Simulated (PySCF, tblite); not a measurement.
# C3H7GaSSi: geometry, infrared bands and NMR shifts

Wanted: the infrared bands and NMR shifts of C3H7GaSSi (`C#[C][GaH][CH2]S[SiH3]`), by calculation.

The runs use tblite 0.8.0 and PySCF 2.14.0, with density-fitted response routines of our own; the level of theory stands in each step. All values are computed, except where a source is named. Atoms are numbered from 0 throughout.

## Step 1: The molecule as given

13 atoms, charge 0, multiplicity 1; geometry from: force field or distance geometry start.

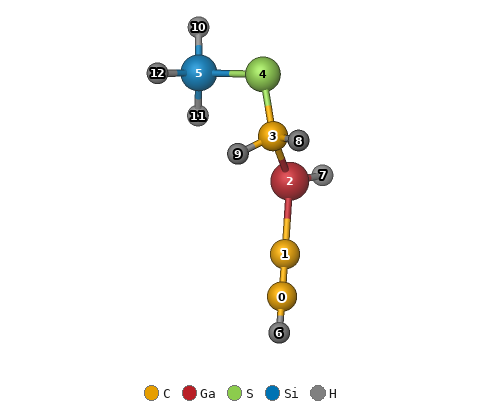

The starting geometry (carbon amber, gallium red, sulfur green, silicon blue, hydrogen grey), atoms numbered.

## Step 2: Relaxing the molecule with GFN2-xTB

The job: settings as JSON, then the geometry in Å.

```
{"job": {"kind": "relax", "xc": "GFN2-xTB", "basis": "xTB"}, "charge": 0, "multiplicity": 1}
C      3.825700    -0.042100     0.926900
C      2.750900    -0.388400     0.417100
Ga     0.881900    -1.032100    -0.430800
C      0.016900     0.623800    -1.298300
S     -1.709500     0.360600    -1.758300
Si    -2.825900     0.126200     0.036800
H      4.749100     0.284800     1.356300
H      0.797300    -2.601500    -0.722000
H      0.647400     1.042100    -2.099100
H      0.097100     1.344900    -0.424600
H     -4.110100    -0.494700    -0.313400
H     -2.055100    -0.708500     0.995900
H     -3.070100     1.485300     0.573300
```

Launch:

```
$ OMP_NUM_THREADS=1 python probes_run.py task.json out
```

The driver reads the jobs from task.json and runs them one after another.

The log of the run:

```text
step      E/eV     max force
  0    -436.81724    2.546
  1    -436.86620    4.499
  2    -437.02292    1.249
  3    -437.09974    1.044
  4    -437.16640    1.112
  5    -437.18478    0.480
  6    -437.20565    0.582
  7    -437.21306    0.533
  8    -437.22291    0.209
  9    -437.22636    0.166
 10    -437.23030    0.249
 11    -437.23356    0.217
 12    -437.23703    0.175
 13    -437.23955    0.157
 14    -437.24182    0.151
 15    -437.24453    0.177
 16    -437.24807    0.213
 17    -437.25157    0.165
 18    -437.25402    0.135
 19    -437.25571    0.119
 20    -437.25765    0.177
 21    -437.26072    0.241
 22    -437.26504    0.230
 23    -437.26954    0.189
 24    -437.27349    0.172
 25    -437.27762    0.222
 26    -437.28266    0.273
 27    -437.28876    0.304
 28    -437.29473    0.268
 29    -437.29851    0.200
 30    -437.30054    0.151
 31    -437.30220    0.122
 32    -437.30373    0.117
 33    -437.30520    0.107
 34    -437.30652    0.126
 35    -437.30763    0.100
 36    -437.30855    0.090
 37    -437.30938    0.086
 38    -437.31020    0.093
 39    -437.31105    0.091
 40    -437.31190    0.075
 41    -437.31264    0.070
 42    -437.31333    0.082
 43    -437.31416    0.104
 44    -437.31528    0.128
 45    -437.31651    0.108
 46    -437.31745    0.070
 47    -437.31796    0.046
 48    -437.31827    0.044
 49    -437.31864    0.053
 50    -437.31919    0.072
 51    -437.31993    0.086
 52    -437.32075    0.077
 53    -437.32144    0.091
 54    -437.32185    0.068
 55    -437.32207    0.045
 56    -437.32223    0.035
 57    -437.32243    0.050
 58    -437.32276    0.074
 59    -437.32320    0.080
 60    -437.32360    0.053
 61    -437.32382    0.042
 62    -437.32396    0.039
 63    -437.32417    0.048
 64    -437.32454    0.074
 65    -437.32504    0.078
 66    -437.32544    0.049
 67    -437.32563    0.038
 68    -437.32574    0.035
 69    -437.32593    0.052
 70    -437.32625    0.076
 71    -437.32670    0.082
 72    -437.32709    0.071
 73    -437.32730    0.039
 74    -437.32742    0.035
 75    -437.32756    0.043
 76    -437.32779    0.045
 77    -437.32808    0.102
 78    -437.32833    0.065
 79    -437.32848    0.068
 80    -437.32857    0.023
 81    -437.32863    0.026
 82    -437.32869    0.045
 83    -437.32879    0.057
 84    -437.32896    0.059
 85    -437.32926    0.067
 86    -437.32961    0.058
 87    -437.32985    0.030
 88    -437.33000    0.033
 89    -437.33017    0.045
 90    -437.33052    0.078
 91    -437.33122    0.118
 92    -437.33222    0.129
 93    -437.33299    0.084
 94    -437.33336    0.035
 95    -437.33351    0.042
 96    -437.33366    0.040
 97    -437.33391    0.097
 98    -437.33425    0.064
 99    -437.33457    0.030
100    -437.33460    0.015
101    -437.33463    0.015
102    -437.33468    0.025
103    -437.33475    0.035
104    -437.33487    0.046
105    -437.33501    0.052
106    -437.33514    0.050
107    -437.33526    0.035
108    -437.33538    0.041
109    -437.33551    0.034
110    -437.33564    0.053
111    -437.33578    0.037
112    -437.33594    0.040
113    -437.33617    0.052
114    -437.33641    0.040
115    -437.33655    0.023
116    -437.33663    0.022
117    -437.33671    0.022
118    -437.33685    0.036
119    -437.33704    0.039
120    -437.33725    0.039
121    -437.33740    0.034
122    -437.33750    0.030
123    -437.33759    0.024
124    -437.33772    0.027
125    -437.33789    0.035
126    -437.33805    0.040
127    -437.33820    0.039
128    -437.33834    0.026
129    -437.33848    0.027
130    -437.33861    0.032
131    -437.33874    0.032
132    -437.33889    0.033
133    -437.33910    0.049
134    -437.33941    0.068
135    -437.33978    0.089
136    -437.34023    0.085
137    -437.34065    0.075
138    -437.34108    0.070
139    -437.34138    0.054
140    -437.34166    0.047
141    -437.34177    0.024
142    -437.34182    0.060
143    -437.34188    0.015
144    -437.34193    0.019
145    -437.34199    0.024
146    -437.34208    0.028
147    -437.34221    0.027
148    -437.34234    0.024
149    -437.34246    0.029
150    -437.34267    0.050
151    -437.34306    0.089
152    -437.34409    0.147
153    -437.34606    0.179
154    -437.34764    0.436
155    -437.34418    0.623
156    -437.34975    0.105
157    -437.35027    0.288
158    -437.35120    0.160
159    -437.35214    0.123
160    -437.35319    0.121
161    -437.35470    0.106
162    -437.35568    0.183
163    -437.35636    0.065
164    -437.35704    0.098
165    -437.35779    0.092
166    -437.35841    0.085
167    -437.35909    0.090
168    -437.35961    0.106
169    -437.36078    0.214
170    -437.36168    0.062
171    -437.36259    0.064
172    -437.36345    0.105
173    -437.36071    0.236
174    -437.36457    0.131
175    -437.36510    0.036
176    -437.36580    0.050
177    -437.36615    0.076
178    -437.36651    0.052
179    -437.36670    0.027
180    -437.36693    0.031
181    -437.36704    0.036
182    -437.36714    0.050
183    -437.36719    0.039
184    -437.36723    0.036
185    -437.36727    0.044
186    -437.36730    0.040
187    -437.36734    0.037
188    -437.36737    0.037
189    -437.36740    0.022
190    -437.36743    0.026
191    -437.36744    0.015
192    -437.36746    0.015
193    -437.36748    0.012
194    -437.36750    0.009
```

The steps of the relaxation: (not every step is listed)

```csv
step,energy from step 0 (eV),largest force (eV/Å)
0,0.0000,2.5457
1,-0.0490,4.4985
2,-0.2057,1.2489
3,-0.2825,1.0444
4,-0.3492,1.1120
5,-0.3675,0.4797
6,-0.3884,0.5819
7,-0.3958,0.5327
8,-0.4057,0.2094
26,-0.4654,0.2727
44,-0.4980,0.1278
62,-0.5067,0.0393
80,-0.5113,0.0234
98,-0.5170,0.0641
116,-0.5194,0.0225
134,-0.5222,0.0679
152,-0.5268,0.1474
170,-0.5444,0.0615
188,-0.5501,0.0369
189,-0.5502,0.0222
190,-0.5502,0.0263
191,-0.5502,0.0145
192,-0.5502,0.0153
193,-0.5502,0.0117
194,-0.5503,0.0094
```

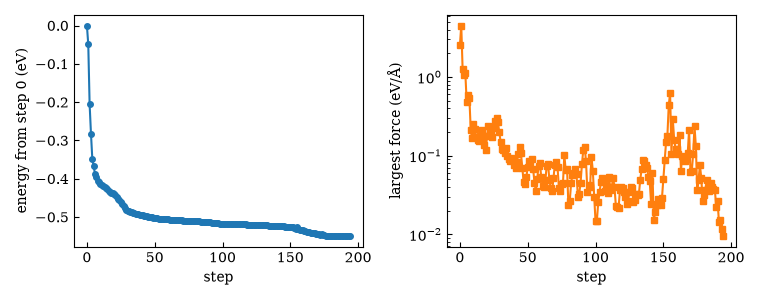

Energy and force, step by step.

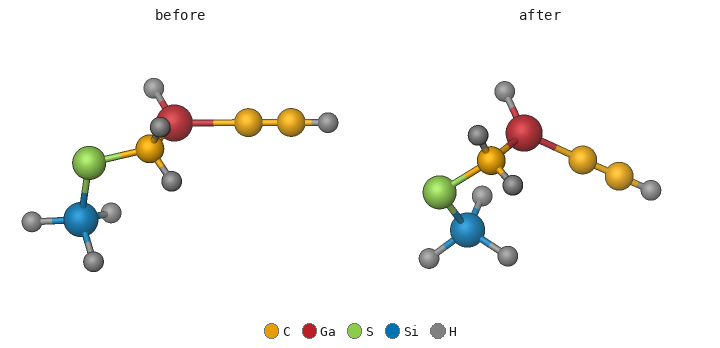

The geometry before (left) and after (right).

Distances of close pairs at the start and the end, largest changes first:

```csv
bond,before (Å),after (Å),change (Å)
C1–Ga2,2.151,1.964,-0.187
C3–H9,1.136,1.098,-0.038
C3–S4,1.806,1.843,+0.037
C0–C1,1.239,1.209,-0.030
Ga2–H7,1.598,1.569,-0.029
Ga2–C3,2.060,2.034,-0.026
Si5–H10,1.469,1.451,-0.018
Si5–H12,1.481,1.464,-0.018
```

The next job starts from the end point, and lists it.

## Step 3: Harmonic vibrations with GFN2-xTB

The job: settings as JSON, then the geometry in Å.

```
{"job": {"kind": "ir", "xc": "GFN2-xTB", "basis": "xTB"}, "charge": 0, "multiplicity": 1}
C      2.633100    -0.109441     1.579686
C      1.978867    -0.347842     0.591192
Ga     0.943291    -0.710210    -1.038216
C     -0.168494     0.772865    -1.875793
S     -1.957292     0.448397    -1.575002
Si    -1.913337    -0.060849     0.488260
H      3.202373     0.091772     2.446094
H      1.003920    -2.173927    -1.600855
H     -0.081823     0.857251    -2.963983
H      0.053517     1.759563    -1.447858
H     -3.319005    -0.229705     0.806229
H     -1.126126    -1.310230     0.617252
H     -1.253380     1.012841     1.232770
```

The log of the run:

```text
mode    cm-1     km/mol
  1      34.5      1.07
  2      45.6      2.89
  3      83.5      0.71
  4      87.0      0.50
  5     153.7      3.00
  6     168.3      4.83
  7     190.8      3.92
  8     197.8     14.48
  9     328.9    112.84
 10     427.4     35.64
 11     492.8    118.87
 12     510.5     22.76
 13     523.7     34.99
 14     529.0     80.81
 15     566.2    127.17
 16     619.6     98.55
 17     682.0     23.37
 18     682.8     28.93
 19     683.2     40.96
 20     731.0    167.24
 21     769.6    357.14
 22     788.0    237.85
 23    1026.7     12.52
 24    1093.6      6.81
 25    1397.6      1.24
 26    1609.4    426.88
 27    2065.7    339.40
 28    2132.5     28.86
 29    2252.2    193.29
 30    2379.0    215.98
 31    2862.6     19.00
 32    2919.3      5.85
 33    3310.0      1.20
```

Which atoms move in the most intense modes:

```csv
cm⁻¹,km/mol,atoms
566,127.2,"H10 28 %, S4 16 %, Si5 16 %, H11 15 %"
731,167.2,"H10 55 %, H12 36 %"
770,357.1,"H11 44 %, H10 36 %, H12 11 %"
788,237.8,"H11 53 %, H12 42 %"
1609,426.9,H7 98 %
2066,339.4,H11 97 %
2252,193.3,H12 97 %
2379,216.0,H10 96 %
```

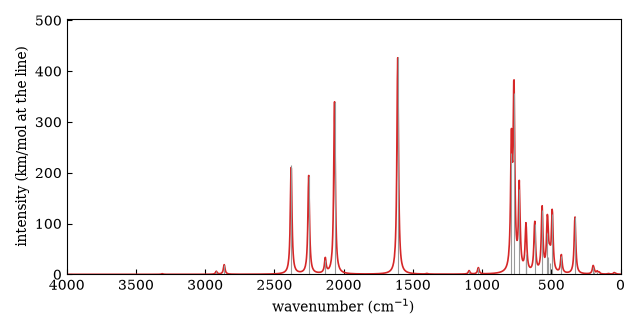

The infrared spectrum from these modes, unscaled. Lines are broadened to a width of 14 cm⁻¹ (Lorentzian).

## Step 4: NMR shieldings: PBE0/pcSseg-1

Same as in step 3 but for these lines:

```diff
@@ -1,2 +1,2 @@
-{"job": {"kind": "ir", "xc": "GFN2-xTB", "basis": "xTB"}, "charge": 0, "multiplicity": 1}
+{"job": {"kind": "nmr", "xc": "PBE0", "basis": "pcSseg-1"}, "charge": 0, "multiplicity": 1}
 C      2.633100    -0.109441     1.579686
```

Level: GIAO PBE0/pcSseg-1 NMR shielding, non-relativistic, gas phase.

The log of the run:

```text
coarse grid: 52992 points
cycle   1  E = -2729.9790785713  dE = -1.844e-01  |g| = 1.044e+00  |ddm| = 3.565e+00
cycle   2  E = -2729.9102197126  dE =  6.886e-02  |g| = 1.240e+00  |ddm| = 1.611e+00
cycle   3  E = -2730.0922419695  dE = -1.820e-01  |g| = 7.653e-02  |ddm| = 9.590e-01
cycle   4  E = -2730.0928110739  dE = -5.691e-04  |g| = 3.553e-02  |ddm| = 9.031e-02
cycle   5  E = -2730.0930938753  dE = -2.828e-04  |g| = 1.513e-02  |ddm| = 3.509e-02
cycle   6  E = -2730.0931478015  dE = -5.393e-05  |g| = 3.369e-03  |ddm| = 1.249e-02
cycle   7  E = -2730.0931507022  dE = -2.901e-06  |g| = 1.206e-03  |ddm| = 3.959e-03
final grid: 108192 points
cycle   8  E = -2730.0931234612  dE =  5.665e-07  |g| = 1.917e-03  |ddm| = 3.125e-03
cycle   9  E = -2730.0931214045  dE =  2.057e-06  |g| = 3.361e-03  |ddm| = 4.348e-03
cycle  10  E = -2730.0931244027  dE = -2.998e-06  |g| = 4.790e-04  |ddm| = 2.764e-03
cycle  11  E = -2730.0931244615  dE = -5.881e-08  |g| = 3.400e-05  |ddm| = 3.376e-04
cycle  12  E = -2730.0931244618  dE = -3.101e-10  |g| = 5.015e-06  |ddm| = 4.416e-05
converged SCF energy = -2730.0931244618

GIAO shielding tensors (ppm)
atom      isotropic    diamagn.    paramagn.     s11        s22        s33       span
  0 C       78.218     260.646    -182.427     -0.657      3.399    231.912    232.569
  1 C       84.935     264.463    -179.528    -20.777    -11.796    287.379    308.156
  2 Ga    1282.508    2635.740   -1353.232   1077.777   1370.713   1399.034    321.257
  3 C      168.252     254.476     -86.223    152.686    165.421    186.650     33.964
  4 S      711.517    1056.774    -345.257    575.158    624.690    934.703    359.545
  5 Si     401.445     879.353    -477.908    358.509    402.235    443.592     85.083
  6 H       29.301      33.019      -3.719     24.451     24.771     38.680     14.229
  7 H       25.534      26.502      -0.968     20.191     20.812     35.599     15.408
  8 H       29.627      29.463       0.164     23.759     27.412     37.711     13.952
  9 H       29.119      31.355      -2.236     23.841     27.846     35.670     11.829
 10 H       27.068      28.484      -1.415     23.351     24.305     33.549     10.198
 11 H       26.758      29.829      -3.071     22.354     27.001     30.919      8.565
 12 H       26.614      30.060      -3.446     23.832     24.656     31.354      7.522
```

Wall time 52 s (1 thread of Arm Neoverse N1, shared host); peak memory 0.77 GiB.

Shifts follow as δ = σ(reference) − σ, with reference shieldings (ppm) from runs at the same level and on the same kind of geometry: 1H TMS 31.72, 13C TMS 186.9, 29Si TMS 349.2, 33S CS2 504. The references are single molecules in the gas phase. Atoms listed in one row are averaged.

```csv
atoms,environment,σ (ppm),δ (ppm)
C0,terminal alkyne carbon,78.2,108.7
C1,alkyne carbon,84.9,102.0
C3,sp3 CH2 bonded to Ga and S,168.3,18.7
H7,hydrogen on a Ga bonded to 2 C,25.53,6.18
"H10, H11, H12",hydrogen on a silicon bonded to S,26.81,4.90
H6,hydrogen on a terminal alkyne carbon,29.30,2.42
"H8, H9",hydrogen on an sp3 CH2 bonded to Ga and S,29.37,2.34
Ga2,"Ga bonded to 2 C, H",1283,–
S4,"sulfur bonded to C, Si",712,-208
Si5,"silicon bonded to S, 3 H",401.4,-52.3
```

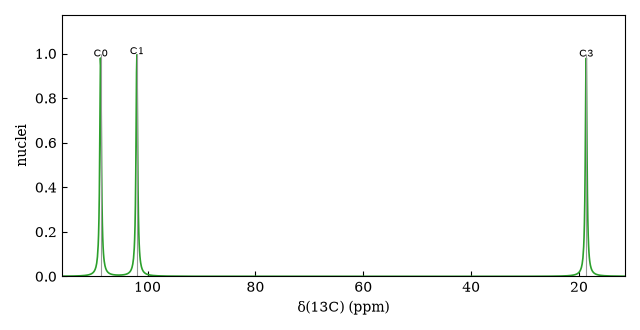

13C lines at the computed shifts, without couplings. Lines are broadened to a width of 0.36 ppm (Lorentzian).

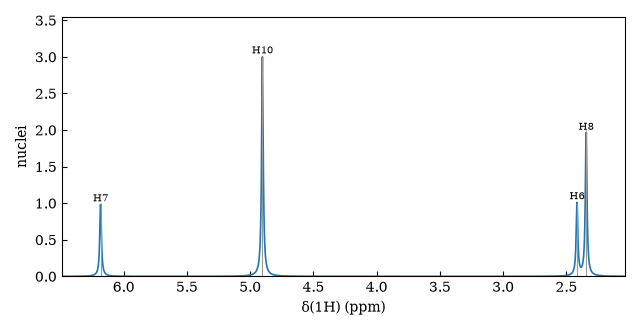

1H lines at the computed shifts, without couplings. Lines are broadened to a width of 0.02 ppm (Lorentzian).

Charges from the same density, by scheme (e):

```csv
atoms,Mulliken,IAO,Hirshfeld,ESP fit
C0,-0.25,-0.20,-0.10,-0.33
C1,-0.23,-0.32,-0.21,-0.29
Ga2,0.79,0.66,0.45,0.78
C3,-0.68,-0.62,-0.19,-0.68
S4,-0.25,-0.16,-0.10,-0.24
Si5,0.43,0.54,0.29,0.29
```

ESP fit charges:

C0 -0.33; C1 -0.29; Ga2 0.78; C3 -0.68; S4 -0.24; Si5 0.29; H6 0.30; H7 -0.22; H8 0.27; H9 0.22; H10 -0.01; H11 -0.06; H12 -0.03

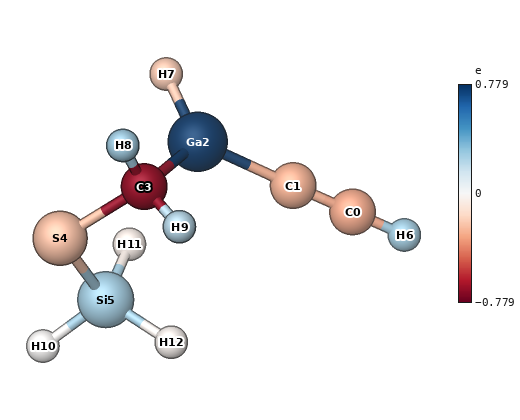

ESP fit charges, as colours on the atoms.

Mayer bond orders: C0–C1 2.64, C1–Ga2 0.74, Ga2–C3 0.80, C3–S4 0.95, S4–Si5 0.97.

## Step 5: Summary of results

```
                                                              quantity                       value
                             strongest single infrared mode (GFN2-xTB)       1609 cm⁻¹, 427 km/mol
                                          zero-point energy (GFN2-xTB)               46.2 kcal/mol
                                13C shifts against TMS (PBE0/pcSseg-1)      108.7, 102.0, 18.7 ppm
1H shifts against TMS (PBE0/pcSseg-1, means over atoms taken as alike)  6.18, 4.90, 2.42, 2.34 ppm
                                33S shifts against CS2 (PBE0/pcSseg-1)                    -208 ppm
                               29Si shifts against TMS (PBE0/pcSseg-1)                   -52.3 ppm
                                      shieldings of Ga (PBE0/pcSseg-1)              Ga2 1282.5 ppm
```

Over 194 steps the energy fell by 0.550 eV; of the close pairs, C1–Ga2 changed most, 2.151 to 1.964 Å. No mode is imaginary among the 33: a minimum at this level. The strongest single mode, at 1609 cm⁻¹, moves mainly H7. GFN2-xTB is a fitted tight-binding method: band positions and strengths are rough. Its intensities can rank the bands wrongly. At PBE0/pcSseg-1: The largest span, 360 ppm, is at S4, where the paramagnetic term is -345 ppm. Spin-orbit coupling is left out, which matters for shieldings and couplings at and beside the heavy atoms.
